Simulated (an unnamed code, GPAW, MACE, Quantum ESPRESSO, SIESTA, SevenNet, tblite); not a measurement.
# GPAW runs on random packing of 32SiO2-39SiC-29C (mol %) (83 atoms)

Wanted: GPAW inputs and outputs for random packing of 32SiO2-39SiC-29C (mol %) (83 atoms), checked against a plane-wave reference.

Method: the method is named at each step, in GPAW 26.7.0.

## Step 1: Starting point

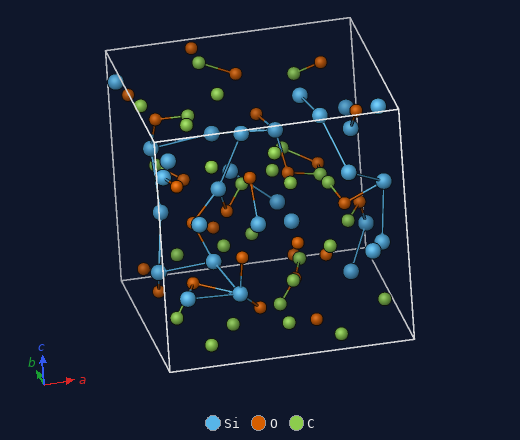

Start, viewed from a free direction; silicon blue, oxygen orange, carbon green. Bonds to atoms that aren't drawn are left out. Some periodic images of atoms are drawn too.

The cell holds 83 atoms: 29 Si, 26 O and 28 C. Cell: a = 9.666 Å, b = 9.666 Å, c = 9.666 Å, α = 90.0°, β = 90.0°, γ = 90.0°. 83 atoms (29 Si, 26 O, 28 C) packed at random in a cube at 2.88 g/cm³ and pushed apart as soft spheres, cations and anions kept from their own kind; a start for melting by ab initio MD, not an equilibrated structure. Then every atom was moved at random, 0.02 Å r.m.s. a Cartesian component.

The yardstick, on the same geometry:

```
method                 : Kohn-Sham DFT, PBE, PAW, plane waves (unnamed code); cutoff 420 eV, Γ point, fermi-dirac smearing of 0.05 eV; PAW set soft_2
r.m.s. force component : 1.508 eV/Å
longest force          : 6.418 eV/Å
pressure               : 6.568 GPa
SCF cycles             : 10
time                   : 10 s on 4 threads of Arm Neoverse V1, shared host
CPU time               : 37 s
```

## Step 2: PBE, LCAO dzp, h 0.18 Å

Method: Kohn-Sham DFT, PBE, PAW, atomic orbitals (dzp).

run.py

```python
import numpy as np
from ase.io import read
from gpaw import GPAW, FermiDirac

atoms = read("structure.xyz")
atoms.calc = GPAW(
    mode="lcao",
    basis="dzp",
    h=0.18,
    xc="PBE",
    kpts={"size": (1, 1, 1), "gamma": True},
    occupations=FermiDirac(0.05),
    maxiter=200,
    symmetry={"point_group": False},
    txt="gpaw.txt",
)
energy = atoms.get_potential_energy(force_consistent=True)
forces = atoms.get_forces()
print(f"energy {energy:.6f} eV")
print("forces (eV/A)")
for i, (a, f) in enumerate(zip(atoms, forces)):
    print(f"{i:4d} {a.symbol:2s} {f[0]:10.5f} {f[1]:10.5f} {f[2]:10.5f}")
print(f"Fermi level {atoms.calc.get_fermi_level():.4f} eV")
for k in range(len(atoms.calc.get_ibz_k_points())):
    for s in range(atoms.calc.get_number_of_spins()):
        e = atoms.calc.get_eigenvalues(kpt=k, spin=s)
        n = np.searchsorted(e, atoms.calc.get_fermi_level())
        print(f"k {k} spin {s} levels about the Fermi level:", np.round(e[max(n - 6, 0):n], 4).tolist(), "|", np.round(e[n:n + 6], 4).tolist())
```

structure.xyz

```xyz
83
Lattice="9.66570 0.00000 0.00000 0.00000 9.66570 0.00000 0.00000 0.00000 9.66570" Properties=species:S:1:pos:R:3 pbc="T T T"
Si 6.75391 5.35286 8.53559
Si 0.67844 4.93898 2.13312
Si 4.44207 8.98137 4.23812
Si 8.65660 5.39839 6.85685
Si 9.19363 9.25964 6.12158
Si 8.31047 5.50133 0.85696
Si 4.24044 4.71734 7.54824
Si 9.35930 7.45747 1.96194
Si 7.81192 1.60199 6.64179
Si 5.98316 7.04871 6.51932
Si 6.25081 9.24524 2.57891
Si 9.40801 3.02227 5.48065
Si 7.05490 2.87468 8.63389
Si 1.24881 4.38813 6.94877
Si 1.17332 6.46645 3.97715
Si 4.26750 2.39371 4.65374
Si 0.93168 0.18297 2.87342
Si 1.86538 1.82943 5.20595
Si 0.55355 1.71982 7.41978
Si 3.15769 1.13939 2.39294
Si 9.01945 0.85967 9.53589
Si 1.13910 7.48077 6.26115
Si 3.61459 7.80486 6.40304
Si 9.15255 2.85660 3.02759
Si 0.07298 8.23846 8.90965
Si 6.06368 5.21445 3.40484
Si 2.61602 3.53629 2.87255
Si 3.21066 4.79921 5.33295
Si 8.30670 0.15678 3.84801
O 6.27613 6.56881 4.87190
O 7.77103 8.25673 4.38571
O 1.96185 3.88551 4.44777
O 6.08823 5.45165 0.90674
O 1.25006 6.63734 7.80148
O 0.70502 8.48793 0.85938
O 4.69096 7.66326 8.81415
O 3.54528 8.50504 2.18696
O 6.58969 8.30622 0.68230
O 0.82690 6.07557 0.85483
O 2.44233 8.12750 4.49793
O 3.67026 5.88409 3.89982
O 5.48248 0.75905 4.35314
O 3.25347 0.65031 4.10232
O 8.99548 6.47873 3.29359
O 7.07993 3.77175 2.43344
O 8.67777 3.96332 8.17245
O 7.86972 3.36434 4.63809
O 0.76688 0.00918 7.68839
O 1.46928 1.88568 2.78662
O 4.16843 3.00594 6.38342
O 4.08018 2.13477 1.28786
O 8.05646 7.69148 8.80951
O 6.20876 1.84325 0.60536
O 3.31302 9.36026 9.41623
O 5.57856 8.76418 6.56301
C 6.93321 1.86219 3.57979
[... 23 atom lines left out ...]
C 6.56833 6.91880 1.08633
C 1.74698 0.23749 0.79945
C 5.52849 1.74099 6.47244
C 5.26433 4.44390 0.34584
```

The run is started by

```
$ OMP_NUM_THREADS=1 python run.py > output.txt
```

What it wrote:

```text
energy -401.907920 eV
forces (eV/A)
   0 Si   -0.50735   -0.24013   -0.67836
   1 Si    1.41234   -2.80168    1.14119
   2 Si    0.69020   -2.52389    0.52901
   3 Si   -0.83149   -0.73771   -1.10473
   4 Si    0.07159   -0.24864   -0.49006
   5 Si   -1.75980   -0.33140   -0.23189
   6 Si   -0.40743    0.08855    1.52662
   7 Si   -0.94245    2.11322   -0.43754
   8 Si   -1.69180   -0.94099    0.72317
   9 Si   -0.23610   -0.31991    4.52984
  10 Si   -0.37839    1.14864   -2.86225
  11 Si    0.12517   -0.78754    0.47655
  12 Si    0.65271   -0.04143    0.78778
  13 Si    0.19009   -0.71767    1.82074
  14 Si    0.60093    0.46604    0.14080
  15 Si    1.82433    0.07201    0.84431
  16 Si   -2.63889   -3.16748    2.03488
  17 Si   -0.56092   -1.43542    1.75822
  18 Si    0.93863    3.40238    1.48365
  19 Si    1.63130   -1.77735   -2.27790
  20 Si   -2.13013    1.50279    0.49070
  21 Si   -0.77102   -0.01189   -1.37106
  22 Si    0.16270   -0.05954    0.27594
  23 Si   -2.57472    0.80567   -1.47397
[...]
75 C     0.41039    0.32227   -1.06867
  76 C    -1.38930   -0.44567   -3.97365
  77 C    -2.48316    1.37858   -0.39290
  78 C    -1.22805    3.21877   -0.21382
  79 C     0.26670    2.93744    1.98981
  80 C     0.69523    3.58875    0.91195
  81 C    -0.29967   -0.05341    0.90421
  82 C    -0.25225   -0.26985    0.31759
Fermi level 7.5261 eV
k 0 spin 0 levels about the Fermi level: [7.1752, 7.2685, 7.2943, 7.3318, 7.4464, 7.5059] | [7.559, 7.6066, 7.6753, 7.7079, 7.7367, 7.7643]
```

gpaw.txt:

```text
Input parameters:
  mode=LCAO(),
  basis={'default': 'dzp'},
  h=0.18,
  kpts=MonkhorstPack(size=(1, 1, 1), gamma=True),
  maxiter=200,
  occupations=Occupations(name='fermi-dirac', width=0.05, fixmagmom=False),
  symmetry=Symmetry(point_group=False),
  xc=XC(name='PBE')
Unit cell  # Å
| periodic |        x |        y |        z |  lengths |    angles |
|----------|----------|----------|----------|----------|-----------|
|      yes | 9.665700 | 0.000000 | 0.000000 | 9.665700 | 90.000000 |
|      yes | 0.000000 | 9.665700 | 0.000000 | 9.665700 | 90.000000 |
|      yes | 0.000000 | 0.000000 | 9.665700 | 9.665700 | 90.000000 |
Number of symmetries: 1
Symmetry operations  # r_c * U_cc + t_c -> r_c
|   | kind |            matrix            |
|---|------|------------------------------|
| 0 |  E   |  1, 0, 0,  0, 1, 0,  0, 0, 1 |
BZ-sampling:
  Number of BZ points: 1
  Number of IBZ points: 1
  Monkhorst-Pack size: [1, 1, 1]
  Monkhorst-Pack shift: [0, 0, 0]
[... lines left out ...]
  Fermi-Dirac:
[... lines left out ...]
    Stencil: 6*3+1=19 point O(h^6) finite-difference Laplacian
xc functional:
  name: PBE with 2 nearest neighbor stencil
interpolation: tri-quintic # 5. degree polynomial
convergence criteria:
- Maximum [total energy] change in last 3 cyles: 0.0005 eV / valence electron
- Maximum integral of absolute [dens]ity change: 0.0001 electrons / valence electron
- Maximum integral of absolute [eigenst]ate change: 4e-08 eV^2 / valence electron
maximum number of iterations: 200
SCF iterations
|iter     |      energy | eigst |  dens |
|---------|-------------|-------|-------|
|iter:   1| -415.479142 |      c|       |
|iter:   2| -410.865945 |      c| -0.98 |
|iter:   3| -421.386706 |      c| -1.03 |
|iter:   4| -405.950273 |      c| -1.06 |
[...]
|iter:   9| -401.878485 |      c| -1.89 |
|iter:  10| -401.807796 |      c| -2.08 |
|iter:  11| -401.809757c|      c| -2.31 |
|iter:  12| -401.770631c|      c| -2.36 |
|iter:  13| -401.767215c|      c| -2.73 |
[...]
|iter:  19| -401.764336c|      c| -3.77 |
|iter:  20| -401.764172c|      c| -3.93 |
|iter:  21| -401.764250c|      c| -4.02c|
Converged in 21 steps
Energy contributions relative to reference atoms: (reference = -310539.730319)
Energy contributions:
  Kinetic:         489.511212
  Coulomb:        -400.309741
  Zero:              6.885302
  External:          0.000000
  Xc:             -497.707354
  Entropy:          -0.287339
  Spinorbit:         0.000000
  ----------------------------
  Free energy:    -401.907920
  Extrapolated:   -401.764250
dipole moment: (10.602279, -60.374173, 52.739737)  # |e|*Ang
Fermi level: 7.526
Eigenvalues  # (at kpt = [0.000, 0.000, 0.000])
| band index |      eig [eV] | occ [0-2] |
|------------|---------------|-----------|
|          0 |       -18.292 |     2.000 |
|        ... |               |           |
|        184 |         7.115 |     1.999 |
|        185 |         7.123 |     1.999 |
[...]
|        199 |         7.900 |     0.001 |
|        ... |               |           |
|        234 |        10.182 |     0.000 |
Gap: 0.053 eV
Transition (v -> c):
  (s=0, k=0, n=191, [0.00, 0.00, 0.00]) -> (s=0, k=0, n=192, [0.00, 0.00, 0.00])
No difference between direct/indirect transitions
```

Banners, paths, timers and routine set-up lines are dropped from the logs unmarked, and long logs keep their key lines alone; longer cuts are marked.

Compared with the plane-wave run:

* r.m.s. force component: 1.556 eV/Å
* r.m.s. difference of force components: 279.6 meV/Å
* longest difference of force vectors: 966.6 meV/Å
* force difference over r.m.s. force: 18.54 %
* slope of forces against the reference's: 1.015
* correlation of force components: 0.9838

Length of the force difference by element (eV/Å):

```csv
element,atoms,mean,most
C,28,0.31,0.77
O,26,0.51,0.83
Si,29,0.43,0.97
```

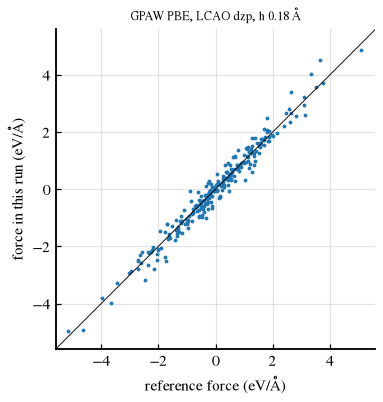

Force components against those of the reference; the line marks equality.

Local excerpt of 11 atoms (numbers count through the whole input) about C61, which bears the longest force; x, y, z are measured from there.

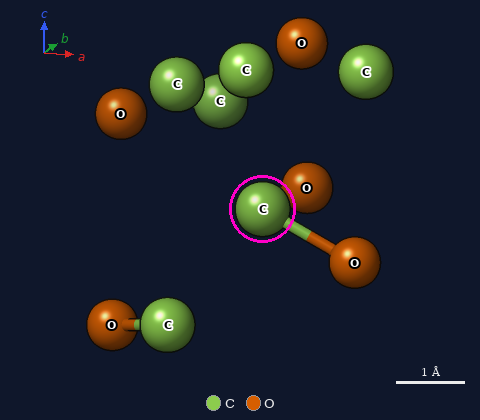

The atoms of the table, within 2.9 Å (arrows a, b, c point along x, y, z); some may hide others; the central atom is ringed.

```
atom      x      y      z  distance (Å)     Fx     Fy  Fz (eV/Å)
 C61   0.00   0.00   0.00          0.00   4.87   1.70      -3.30
 O36   1.43   0.07  -0.70          1.59  -4.96  -1.67       1.86
 O54   0.05   1.77  -0.10          1.77  -2.14  -1.19      -0.68
 C70  -1.36   0.02   1.77          2.24   2.82  -2.06       1.72
 C71  -0.87  -1.71  -1.43          2.39   0.22  -0.02       0.61
 O37   0.28   0.91   2.33          2.52   1.98  -0.05       0.82
 C68   1.62   0.02   2.24          2.76  -2.93  -1.17       1.88
 O34  -2.01  -0.96  -1.72          2.81   0.73   0.61       1.16
 C75   0.25  -1.38   2.48          2.85   1.35   0.53      -0.44
 O35  -2.56   0.89   1.01          2.89   0.19   0.28      -2.52
 C81  -1.52   2.31   0.95          2.92   0.70   3.59       0.91
```

Atoms are counted from 1 here, from 0 in the log.

Forces lie 19 % from the reference's.

## Step 3: PBE, LCAO szp(dzp), h 0.18 Å

Method: Kohn-Sham DFT, PBE, PAW, atomic orbitals (szp(dzp)).

Changes to run.py since step 2:

```diff
@@ -7,3 +7,3 @@
     mode="lcao",
-    basis="dzp",
+    basis="szp(dzp)",
     h=0.18,
```

structure.xyz is that of step 2.

What it wrote:

```text
energy -381.907084 eV
forces (eV/A)
   0 Si   -0.54220    0.05914   -0.66104
   1 Si    1.50541   -2.94178    1.17460
   2 Si    0.24655   -2.76738    0.54141
   3 Si   -0.89120   -0.59949   -1.12110
   4 Si    0.05488   -0.35298   -0.51741
   5 Si   -2.04274   -0.56914   -0.18900
[...]
80 C     0.74695    3.59037    0.78897
  81 C    -0.45824   -0.13920    0.95850
  82 C    -0.92524   -1.15985   -0.07687
Fermi level 7.5237 eV
k 0 spin 0 levels about the Fermi level: [7.1761, 7.2782, 7.2978, 7.3426, 7.4419, 7.5112] | [7.5503, 7.598, 7.6731, 7.7105, 7.7522, 7.7675]
```

gpaw.txt:

```text
Input parameters:
  mode=LCAO(),
  basis={'default': 'szp(dzp)'},
  h=0.18,
  kpts=MonkhorstPack(size=(1, 1, 1), gamma=True),
  maxiter=200,
  occupations=Occupations(name='fermi-dirac', width=0.05, fixmagmom=False),
[... lines left out ...]
  Fermi-Dirac:
[... lines left out ...]
convergence criteria:
- Maximum [total energy] change in last 3 cyles: 0.0005 eV / valence electron
[... lines left out ...]
Converged in 21 steps
[... lines left out ...]
  Free energy:    -381.907084
[... lines left out ...]
Fermi level: 7.524
[... lines left out ...]
|        ... |               |           |
|        234 |        10.177 |     0.000 |
Gap: 0.039 eV
Transition (v -> c):
  (s=0, k=0, n=191, [0.00, 0.00, 0.00]) -> (s=0, k=0, n=192, [0.00, 0.00, 0.00])
No difference between direct/indirect transitions
```

Against the reference:

* r.m.s. force component: 1.525 eV/Å
* r.m.s. difference of force components: 583.1 meV/Å
* longest difference of force vectors: 2389 meV/Å
* force difference over r.m.s. force: 38.66 %
* slope of forces against the reference's: 0.9363
* correlation of force components: 0.9261

This is a coarse setting, run to see what it loses.

Against the first run (19 %), the force difference from the reference is 39 %, with 747 basis functions against 1079: the smaller basis costs accuracy.

## Step 4: revPBE, LCAO dzp, h 0.18 Å

Method: Kohn-Sham DFT, revPBE, PAW, atomic orbitals (dzp).

Changes to run.py since step 3:

```diff
@@ -7,5 +7,5 @@
     mode="lcao",
-    basis="szp(dzp)",
+    basis="dzp",
     h=0.18,
-    xc="PBE",
+    xc="revPBE",
     kpts={"size": (1, 1, 1), "gamma": True},
```

structure.xyz is that of step 3.

What it wrote:

```text
energy -374.002850 eV
forces (eV/A)
   0 Si   -0.51183   -0.25765   -0.72279
   1 Si    1.41373   -2.87613    1.20074
   2 Si    0.71368   -2.61081    0.52468
   3 Si   -0.83757   -0.71342   -1.13341
   4 Si    0.06747   -0.22763   -0.49885
   5 Si   -1.75611   -0.33061   -0.25677
[...]
80 C     0.69945    3.62904    0.89856
  81 C    -0.27240   -0.06780    0.89969
  82 C    -0.29515   -0.34447    0.25809
Fermi level 7.6186 eV
k 0 spin 0 levels about the Fermi level: [7.2638, 7.359, 7.3851, 7.4242, 7.5384, 7.5977] | [7.6506, 7.7021, 7.7692, 7.8019, 7.8265, 7.858]
```

gpaw.txt:

```text
Input parameters:
  mode=LCAO(),
  basis={'default': 'dzp'},
  h=0.18,
  kpts=MonkhorstPack(size=(1, 1, 1), gamma=True),
  maxiter=200,
  occupations=Occupations(name='fermi-dirac', width=0.05, fixmagmom=False),
[... lines left out ...]
  Fermi-Dirac:
[... lines left out ...]
convergence criteria:
- Maximum [total energy] change in last 3 cyles: 0.0005 eV / valence electron
[... lines left out ...]
Converged in 22 steps
[... lines left out ...]
  Free energy:    -374.002850
[... lines left out ...]
Fermi level: 7.619
[... lines left out ...]
|        ... |               |           |
|        234 |        10.289 |     0.000 |
Gap: 0.053 eV
Transition (v -> c):
  (s=0, k=0, n=191, [0.00, 0.00, 0.00]) -> (s=0, k=0, n=192, [0.00, 0.00, 0.00])
No difference between direct/indirect transitions
```

Against the reference:

```yaml
r_m_s_force_component: 1.569 eV/Å
r_m_s_difference_of_force_components: 309.9 meV/Å
longest_difference_of_force_vectors: 1062 meV/Å
force_difference_over_r_m_s_force: 20.55 %
slope_of_forces_against_the_reference_s: 1.02
correlation_of_force_components: 0.9805
```

Against the first run (19 %), the force difference from the reference is 21 %; the model has changed, so this is no error of the program alone.

(Part 1 of 2 ends here.)

[Also dropped from logs without a mark: logging warnings of Python, and SIESTA's first energy breakdown and zero terms.]

[Logs are printed without paths, hosts, clocks, repeated set-up lines and the standing remarks that a program may print on its own settings, such as how far it seeks lower states.]

[Hosts, paths, dates, database ids (printed as entryN), source tags and the programs' standing remarks are cut or masked in the printed files.]

[This study's Quantum ESPRESSO runs used version 7.5.]
